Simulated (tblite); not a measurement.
## C$_{8}$H$_{19}$NSi$_{2}$: geometry relaxation (part 1 of 2)

- system: C$_{8}$H$_{19}$NSi$_{2}$
- method: GFN2-xTB geometry optimisation, gas phase (tblite 0.8.0)

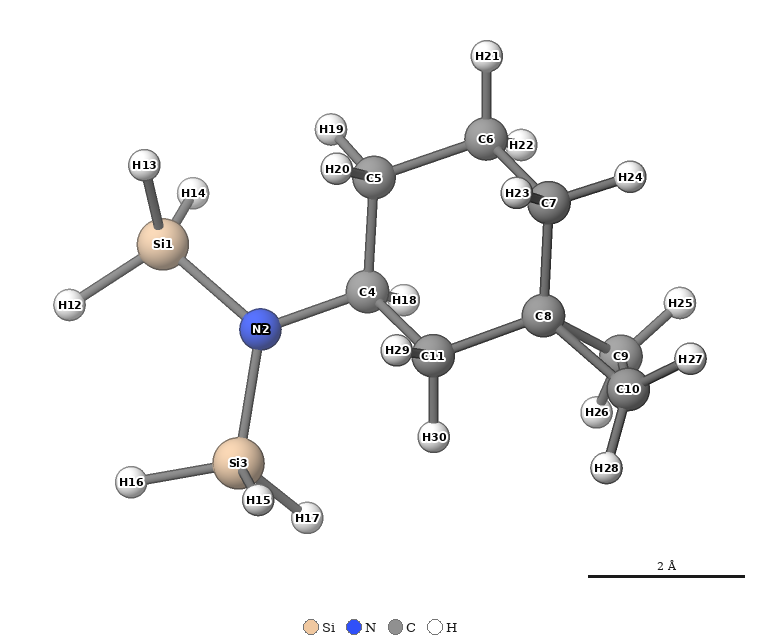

Fig. 1: The input geometry (ball-and-stick view, seen at a tilt; atoms are numbered from 1 in the order of the input). Bond lengths as drawn: C–C 1.50 to 1.53 Å, C–H 1.07 to 1.11 Å, C–N 1.46 Å, H–Si 1.44 to 1.47 Å and N–Si 1.75 Å.

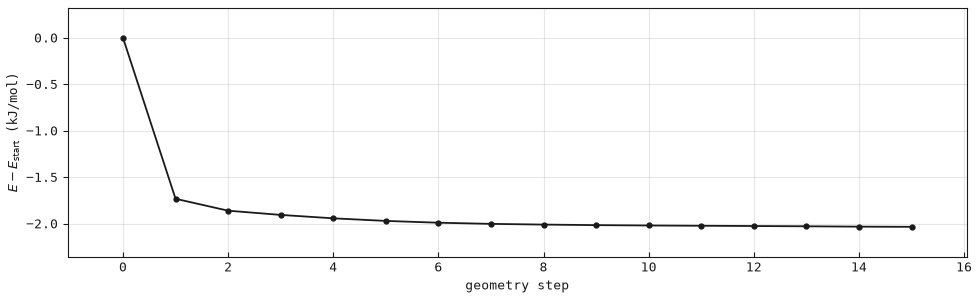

Fig. 2: Progress of the relaxation, step by step (steps are counted from 0).

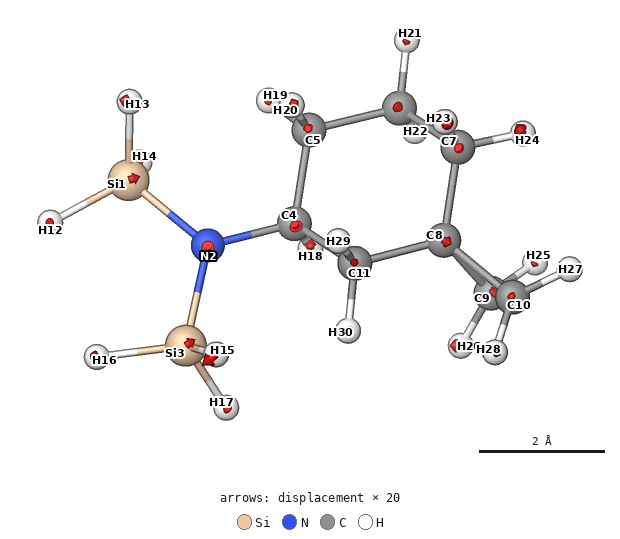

Fig. 3: The starting structure with the displacements as red arrows, magnified 20 times (ball-and-stick view, seen at a tilt). The two geometries are laid on each other by the best rigid fit. H15 moves most after the best rigid fit: 0.015 Å. By element the largest moves are H 0.015 Å, C 0.012 Å, N 0.011 Å, Si 0.010 Å. Distances before and after: C7–H23 1.080 → 1.094 Å, Si3–H16 1.443 → 1.457 Å, C4–H18 1.115 → 1.103 Å, C8–C10 1.511 → 1.500 Å. The energy falls by 2.03 kJ/mol in 15 geometry steps. Largest force component: 0.48 eV/Å at the start, 0.009 eV/Å at the end. (Atoms are counted from 1 in the order of the input.)

The input and output of the run follow.

### The input
```
{"job": {"kind": "relax", "xc": "GFN2-xTB", "basis": "xTB"}, "charge": 0, "multiplicity": 1}
Si     3.354300     0.786800    -0.193600
N      2.011200    -0.299400    -0.453300
Si     2.269200    -1.931400    -1.016400
C      0.702800     0.052900     0.093900
C      0.449000     1.551900     0.093500
C     -0.918400     1.905700     0.671600
C     -2.029700     1.222100    -0.108000
C     -1.780600    -0.267400    -0.083100
C     -2.311400    -1.076200     1.066500
C     -2.940800    -1.213000    -0.291100
C     -0.438200    -0.640700    -0.662800
H      4.556300     0.106400    -0.622000
H      3.164600     2.007700    -0.982700
H      3.464800     1.137800     1.227600
H      1.518200    -2.142300    -2.265900
H      3.680700    -2.099100    -1.265600
H      1.824700    -2.891000     0.001700
H      0.658300    -0.301800     1.149900
H      1.221000     2.067800     0.667800
H      0.515500     1.905800    -0.940300
H     -1.052000     2.996100     0.656400
H     -0.953500     1.585300     1.718700
H     -2.028100     1.584500    -1.125000
H     -3.006800     1.446300     0.337200
H     -2.882800    -0.557300     1.832200
H     -1.731000    -1.892700     1.448500
H     -3.917600    -0.788500    -0.452100
H     -2.761100    -2.120700    -0.845000
H     -0.383900    -0.330000    -1.710300
H     -0.308800    -1.720000    -0.613300
```

The first line tells a small driver script what to run in tblite; the rest is the geometry in Å.

Launch command:
```bash
OMP_NUM_THREADS=2 python <driver script> task.json out
```

### Output
```
step      E/eV     max force
  0    -904.91070    0.585
  1    -904.92866    0.168
  2    -904.92999    0.068
  3    -904.93046    0.045
  4    -904.93084    0.036
  5    -904.93113    0.031
  6    -904.93133    0.026
  7    -904.93146    0.021
  8    -904.93154    0.017
  9    -904.93160    0.012
 10    -904.93164    0.012
 11    -904.93167    0.012
 12    -904.93170    0.013
 13    -904.93173    0.012
 14    -904.93177    0.011
 15    -904.93179    0.009
```

### Trajectory as extended XYZ (Å, eV, eV/Å), 16 frames, from step=0 to step=15
```
30
Properties=species:S:1:pos:R:3:forces:R:3 step=0 energy=-904.91070
Si    3.3543    0.7868   -0.1936   -0.3650   0.0150   0.0350
N     2.0112   -0.2994   -0.4533    0.2180   0.0040  -0.0140
Si    2.2692   -1.9314   -1.0164   -0.3890   0.1910  -0.0110
C     0.7028    0.0529    0.0939   -0.0230  -0.4140   0.4130
C     0.4490    1.5519    0.0935    0.0280   0.2680  -0.2020
C    -0.9184    1.9057    0.6716    0.1140   0.2540   0.2500
C    -2.0297    1.2221   -0.1080   -0.1790  -0.1630   0.4770
C    -1.7806   -0.2674   -0.0831   -0.3300  -0.3150  -0.0610
C    -2.3114   -1.0762    1.0665   -0.3350   0.3960   0.0310
C    -2.9408   -1.2130   -0.2911    0.3310   0.1620   0.0440
C    -0.4382   -0.6407   -0.6628    0.1480   0.1650  -0.0310
H     4.5563    0.1064   -0.6220    0.1710  -0.0940  -0.0670
H     3.1646    2.0077   -0.9827    0.0270   0.0180  -0.0270
H     3.4648    1.1378    1.2276    0.0190  -0.0080   0.0320
H     1.5182   -2.1423   -2.2659    0.0720  -0.0210   0.0640
H     3.6807   -2.0991   -1.2656    0.2570  -0.0300  -0.0400
H     1.8247   -2.8910    0.0017    0.0010  -0.0320   0.0160
H     0.6583   -0.3018    1.1499    0.0330   0.1020  -0.2500
H     1.2210    2.0678    0.6678   -0.0350  -0.0520   0.0060
H     0.5155    1.9058   -0.9403   -0.0260   0.0160   0.0440
H    -1.0520    2.9961    0.6564    0.0260  -0.1840  -0.0290
H    -0.9535    1.5853    1.7187   -0.0290   0.0000  -0.0830
H    -2.0281    1.5845   -1.1250   -0.0310   0.0910  -0.4130
H    -3.0068    1.4463    0.3372    0.1380   0.0080  -0.0610
H    -2.8828   -0.5573    1.8322    0.1230  -0.1070  -0.1300
H    -1.7310   -1.8927    1.4485    0.1590  -0.1690   0.0410
H    -3.9176   -0.7885   -0.4521   -0.0710   0.0100   0.0160
H    -2.7611   -2.1207   -0.8450   -0.0140  -0.0300  -0.0160
H    -0.3839   -0.3300   -1.7103   -0.0290  -0.0580  -0.0060
H    -0.3088   -1.7200   -0.6133   -0.0080  -0.0230  -0.0290
30
Properties=species:S:1:pos:R:3:forces:R:3 step=1 energy=-904.92866
Si    3.3491    0.7870   -0.1931   -0.1010   0.0190   0.0120
N     2.0143   -0.2994   -0.4535   -0.0160  -0.0160   0.0580
Si    2.2637   -1.9286   -1.0166   -0.1140   0.0700  -0.0210
C     0.7025    0.0470    0.0998    0.0260  -0.0090   0.0330
C     0.4494    1.5557    0.0906   -0.0040  -0.0050   0.0130
C    -0.9168    1.9094    0.6752    0.0510   0.0060   0.0610
C    -2.0323    1.2198   -0.1012    0.0530  -0.0210  -0.0250
C    -1.7853   -0.2719   -0.0840    0.0220   0.0490  -0.0820
C    -2.3162   -1.0706    1.0670    0.0430  -0.1140   0.1150
C    -2.9361   -1.2107   -0.2904   -0.0840   0.0040  -0.1210
C    -0.4361   -0.6383   -0.6632    0.0200  -0.0040   0.0660
H     4.5587    0.1051   -0.6229    0.0500  -0.0260  -0.0240
H     3.1650    2.0079   -0.9831    0.0180   0.0200  -0.0280
H     3.4651    1.1377    1.2280    0.0090  -0.0080   0.0280
H     1.5192   -2.1426   -2.2650    0.0340  -0.0220   0.0160
H     3.6844   -2.0996   -1.2661    0.0750  -0.0110  -0.0100
H     1.8247   -2.8914    0.0020   -0.0040  -0.0180   0.0090
H     0.6588   -0.3004    1.1464    0.0290   0.0120  -0.0130
H     1.2205    2.0671    0.6679   -0.0030  -0.0210   0.0050
H     0.5152    1.9060   -0.9397   -0.0210   0.0390  -0.0570
H    -1.0517    2.9935    0.6559   -0.0030  -0.0220  -0.0170
H    -0.9539    1.5853    1.7175    0.0010  -0.0030   0.0200
H    -2.0285    1.5858   -1.1309   -0.0360  -0.0330  -0.0380
H    -3.0048    1.4464    0.3363   -0.0190   0.0360   0.0290
H    -2.8811   -0.5588    1.8304   -0.0180   0.0250   0.0330
H    -1.7287   -1.8951    1.4490   -0.0170   0.0660  -0.0480
H    -3.9187   -0.7884   -0.4518    0.0450  -0.0290   0.0170
H    -2.7613   -2.1211   -0.8452   -0.0100   0.0110   0.0280
H    -0.3843   -0.3308   -1.7104   -0.0110  -0.0230  -0.0180
H    -0.3089   -1.7203   -0.6137   -0.0160   0.0290  -0.0400
30
Properties=species:S:1:pos:R:3:forces:R:3 step=2 energy=-904.92999
Si    3.3473    0.7873   -0.1929   -0.0250   0.0110   0.0030
N     2.0143   -0.2996   -0.4526   -0.0350  -0.0070   0.0580
Si    2.2617   -1.9274   -1.0169   -0.0240   0.0250  -0.0110
C     0.7028    0.0465    0.1007    0.0100   0.0290  -0.0050
C     0.4494    1.5559    0.0906    0.0060  -0.0150   0.0010
C    -0.9159    1.9097    0.6763    0.0220  -0.0220   0.0100
C    -2.0317    1.2193   -0.1011    0.0290   0.0220  -0.0280
C    -1.7853   -0.2715   -0.0852   -0.0200  -0.0240  -0.0040
C    -2.3159   -1.0718    1.0686   -0.0150  -0.0070  -0.0550
C    -2.9370   -1.2105   -0.2921    0.0260   0.0190  -0.0050
C    -0.4357   -0.6383   -0.6623    0.0110   0.0040   0.0150
H     4.5596    0.1046   -0.6233    0.0060  -0.0020  -0.0090
H     3.1653    2.0082   -0.9835    0.0150   0.0170  -0.0260
H     3.4652    1.1376    1.2285    0.0060  -0.0090   0.0230
H     1.5198   -2.1430   -2.2647    0.0190  -0.0220  -0.0050
H     3.6857   -2.0998   -1.2663    0.0120  -0.0020   0.0000
H     1.8246   -2.8917    0.0021   -0.0030  -0.0090   0.0010
H     0.6593   -0.3001    1.1460    0.0270   0.0010   0.0240
H     1.2204    2.0667    0.6680    0.0050  -0.0150   0.0050
H     0.5148    1.9066   -0.9405   -0.0220   0.0270  -0.0300
H    -1.0517    2.9930    0.6557   -0.0040  -0.0030  -0.0120
H    -0.9540    1.5853    1.7178    0.0040  -0.0060   0.0380
H    -2.0291    1.5854   -1.1319   -0.0290  -0.0350  -0.0080
H    -3.0049    1.4470    0.3367    0.0070   0.0270   0.0180
H    -2.8812   -0.5585    1.8307   -0.0140   0.0180   0.0320
H    -1.7288   -1.8943    1.4484    0.0210   0.0060  -0.0200
H    -3.9181   -0.7888   -0.4516   -0.0060  -0.0070   0.0060
H    -2.7614   -2.1210   -0.8448   -0.0080  -0.0100   0.0090
H    -0.3845   -0.3312   -1.7106   -0.0040  -0.0240   0.0070
H    -0.3091   -1.7199   -0.6143   -0.0140   0.0140  -0.0320
30
Properties=species:S:1:pos:R:3:forces:R:3 step=3 energy=-904.93046
Si    3.3463    0.7875   -0.1928    0.0070   0.0050  -0.0010
N     2.0137   -0.2998   -0.4514   -0.0150  -0.0020   0.0420
Si    2.2606   -1.9267   -1.0172    0.0160   0.0010   0.0010
C     0.7031    0.0468    0.1009   -0.0110   0.0180   0.0040
C     0.4495    1.5557    0.0906    0.0100   0.0020  -0.0150
C    -0.9153    1.9094    0.6768    0.0050  -0.0180  -0.0040
C    -2.0310    1.2195   -0.1015    0.0000   0.0100  -0.0020
C    -1.7857   -0.2718   -0.0856    0.0070   0.0070   0.0020
C    -2.3162   -1.0722    1.0681   -0.0300   0.0200  -0.0210
C    -2.9368   -1.2101   -0.2927    0.0080  -0.0030  -0.0060
C    -0.4353   -0.6381   -0.6618   -0.0040   0.0080  -0.0030
H     4.5600    0.1044   -0.6236   -0.0170   0.0100  -0.0010
H     3.1656    2.0086   -0.9841    0.0130   0.0120  -0.0220
H     3.4654    1.1374    1.2290    0.0040  -0.0090   0.0160
H     1.5203   -2.1434   -2.2647    0.0100  -0.0210  -0.0160
H     3.6863   -2.0999   -1.2664   -0.0180   0.0030   0.0050
H     1.8246   -2.8919    0.0022   -0.0020  -0.0020  -0.0060
H     0.6599   -0.3000    1.1462    0.0210   0.0040   0.0250
H     1.2204    2.0664    0.6681    0.0080  -0.0110   0.0020
H     0.5144    1.9072   -0.9412   -0.0220   0.0170  -0.0040
H    -1.0517    2.9928    0.6554    0.0000  -0.0060  -0.0070
H    -0.9539    1.5852    1.7185    0.0050  -0.0060   0.0300
H    -2.0297    1.5847   -1.1323   -0.0220  -0.0280  -0.0100
H    -3.0048    1.4476    0.3371    0.0280   0.0210   0.0070
H    -2.8815   -0.5582    1.8314    0.0030  -0.0010   0.0050
H    -1.7285   -1.8941    1.4479    0.0210   0.0010  -0.0180
H    -3.9180   -0.7890   -0.4514   -0.0100  -0.0030   0.0030
H    -2.7616   -2.1211   -0.8446   -0.0080  -0.0100   0.0040
H    -0.3846   -0.3317   -1.7106   -0.0020  -0.0200   0.0130
H    -0.3094   -1.7196   -0.6150   -0.0090   0.0020  -0.0240
30
Properties=species:S:1:pos:R:3:forces:R:3 step=4 energy=-904.93084
Si    3.3456    0.7879   -0.1927    0.0230   0.0060  -0.0010
N     2.0131   -0.3000   -0.4496    0.0130  -0.0020   0.0200
Si    2.2601   -1.9260   -1.0173    0.0310  -0.0130   0.0100
C     0.7030    0.0473    0.1013   -0.0200   0.0000   0.0130
C     0.4498    1.5557    0.0902    0.0040   0.0130  -0.0110
C    -0.9147    1.9089    0.6772   -0.0070  -0.0060  -0.0050
C    -2.0306    1.2198   -0.1017   -0.0110  -0.0020   0.0080
C    -1.7857   -0.2718   -0.0860    0.0000   0.0110   0.0140
C    -2.3169   -1.0722    1.0677   -0.0110   0.0180  -0.0090
C    -2.9366   -1.2099   -0.2935   -0.0010  -0.0020   0.0050
C    -0.4352   -0.6379   -0.6614   -0.0090   0.0030  -0.0070
H     4.5599    0.1045   -0.6238   -0.0290   0.0160   0.0030
H     3.1662    2.0092   -0.9850    0.0120   0.0040  -0.0150
H     3.4656    1.1371    1.2297    0.0020  -0.0090   0.0060
H     1.5209   -2.1442   -2.2650    0.0070  -0.0180  -0.0190
H     3.6864   -2.0999   -1.2663   -0.0310   0.0070   0.0070
H     1.8245   -2.8922    0.0021   -0.0010   0.0040  -0.0120
H     0.6608   -0.2998    1.1469    0.0100   0.0110   0.0200
H     1.2207    2.0658    0.6682    0.0110  -0.0070  -0.0020
H     0.5135    1.9081   -0.9418   -0.0180   0.0090   0.0110
H    -1.0518    2.9924    0.6550    0.0040  -0.0120  -0.0020
H    -0.9538    1.5849    1.7196    0.0070  -0.0020   0.0080
H    -2.0307    1.5836   -1.1330   -0.0140  -0.0180  -0.0070
H    -3.0041    1.4485    0.3376    0.0310   0.0170   0.0040
H    -2.8816   -0.5580    1.8319    0.0080  -0.0090  -0.0080
H    -1.7278   -1.8937    1.4471    0.0090   0.0090  -0.0200
H    -3.9181   -0.7893   -0.4512   -0.0120   0.0000  -0.0030
H    -2.7619   -2.1214   -0.8443   -0.0050  -0.0140  -0.0020
H    -0.3848   -0.3325   -1.7103    0.0020  -0.0080   0.0060
H    -0.3098   -1.7193   -0.6161   -0.0050  -0.0050  -0.0130
30
Properties=species:S:1:pos:R:3:forces:R:3 step=5 energy=-904.93113
Si    3.3454    0.7883   -0.1926    0.0200   0.0110   0.0020
N     2.0128   -0.3002   -0.4477    0.0280  -0.0030   0.0030
Si    2.2601   -1.9256   -1.0173    0.0210  -0.0150   0.0110
C     0.7027    0.0477    0.1019   -0.0110  -0.0120   0.0120
C     0.4501    1.5559    0.0898   -0.0050   0.0110   0.0010
C    -0.9143    1.9084    0.6775   -0.0100   0.0030  -0.0050
C    -2.0303    1.2200   -0.1019   -0.0100  -0.0080   0.0100
C    -1.7859   -0.2716   -0.0861   -0.0030   0.0090   0.0130
C    -2.3176   -1.0720    1.0672    0.0040   0.0140   0.0080
C    -2.9365   -1.2098   -0.2940   -0.0110  -0.0080   0.0050
C    -0.4352   -0.6377   -0.6611   -0.0130  -0.0030  -0.0030
H     4.5594    0.1048   -0.6240   -0.0270   0.0140   0.0030
H     3.1669    2.0097   -0.9861    0.0110  -0.0050  -0.0070
H     3.4658    1.1366    1.2304    0.0010  -0.0080  -0.0030
H     1.5216   -2.1453   -2.2656    0.0080  -0.0140  -0.0130
H     3.6861   -2.0998   -1.2661   -0.0240   0.0080   0.0070
H     1.8244   -2.8923    0.0018   -0.0010   0.0050  -0.0130
H     0.6617   -0.2993    1.1478   -0.0020   0.0170   0.0140
H     1.2210    2.0653    0.6682    0.0110  -0.0020  -0.0060
H     0.5125    1.9090   -0.9422   -0.0130   0.0030   0.0160
H    -1.0517    2.9919    0.6547    0.0050  -0.0100   0.0030
H    -0.9535    1.5847    1.7206    0.0070   0.0010  -0.0140
H    -2.0318    1.5823   -1.1337   -0.0060  -0.0100  -0.0020
H    -3.0030    1.4496    0.3381    0.0200   0.0140   0.0060
H    -2.8816   -0.5579    1.8322    0.0090  -0.0130  -0.0160
H    -1.7271   -1.8932    1.4459    0.0020   0.0120  -0.0190
H    -3.9184   -0.7895   -0.4510   -0.0100   0.0010  -0.0070
H    -2.7623   -2.1220   -0.8440   -0.0040  -0.0080  -0.0030
H    -0.3849   -0.3334   -1.7100    0.0040   0.0040  -0.0010
H    -0.3103   -1.7191   -0.6172   -0.0020  -0.0090  -0.0030
30
Properties=species:S:1:pos:R:3:forces:R:3 step=6 energy=-904.93133
Si    3.3455    0.7888   -0.1925    0.0070   0.0130   0.0050
N     2.0131   -0.3004   -0.4462    0.0250  -0.0030  -0.0050
Si    2.2603   -1.9255   -1.0171    0.0020  -0.0090   0.0050
C     0.7023    0.0478    0.1025    0.0030  -0.0140   0.0060
C     0.4501    1.5562    0.0896   -0.0070   0.0020   0.0100
C    -0.9141    1.9081    0.6777   -0.0070   0.0070  -0.0050
C    -2.0302    1.2200   -0.1019   -0.0050  -0.0080   0.0070
C    -1.7860   -0.2713   -0.0860   -0.0060   0.0010   0.0040
C    -2.3180   -1.0717    1.0668    0.0130   0.0040   0.0090
C    -2.9367   -1.2098   -0.2944   -0.0150  -0.0070   0.0070
C    -0.4354   -0.6376   -0.6609   -0.0080  -0.0070   0.0000
H     4.5586    0.1053   -0.6241   -0.0150   0.0080  -0.0010
H     3.1676    2.0100   -0.9870    0.0090  -0.0080  -0.0020
H     3.4660    1.1361    1.2309    0.0010  -0.0050  -0.0060
H     1.5223   -2.1463   -2.2663    0.0120  -0.0090  -0.0040
H     3.6854   -2.0995   -1.2659   -0.0070   0.0060   0.0050
H     1.8243   -2.8923    0.0013   -0.0020   0.0020  -0.0100
H     0.6624   -0.2987    1.1488   -0.0110   0.0190   0.0080
H     1.2215    2.0648    0.6681    0.0090   0.0020  -0.0090
H     0.5114    1.9098   -0.9423   -0.0080  -0.0010   0.0160
H    -1.0516    2.9913    0.6545    0.0030  -0.0020   0.0060
H    -0.9532    1.5846    1.7211    0.0060   0.0020  -0.0240
H    -2.0328    1.5811   -1.1342    0.0000  -0.0030   0.0030
H    -3.0019    1.4508    0.3386    0.0060   0.0120   0.0090
H    -2.8815   -0.5581    1.8322    0.0040  -0.0100  -0.0120
H    -1.7266   -1.8925    1.4447    0.0000   0.0090  -0.0140
H    -3.9188   -0.7897   -0.4511   -0.0070   0.0010  -0.0080
H    -2.7627   -2.1225   -0.8439   -0.0040  -0.0020  -0.0010
H    -0.3848   -0.3339   -1.7099    0.0050   0.0110  -0.0040
H    -0.3107   -1.7190   -0.6182   -0.0010  -0.0090   0.0050
```

Cost: the GFN2-xTB geometry optimisation behind this (30 atoms in its input) took 0.24 s of wall time on 2 threads of Intel Xeon Platinum 8488C, with a peak memory of 0.19 GiB. The host was shared, so the time is rough.
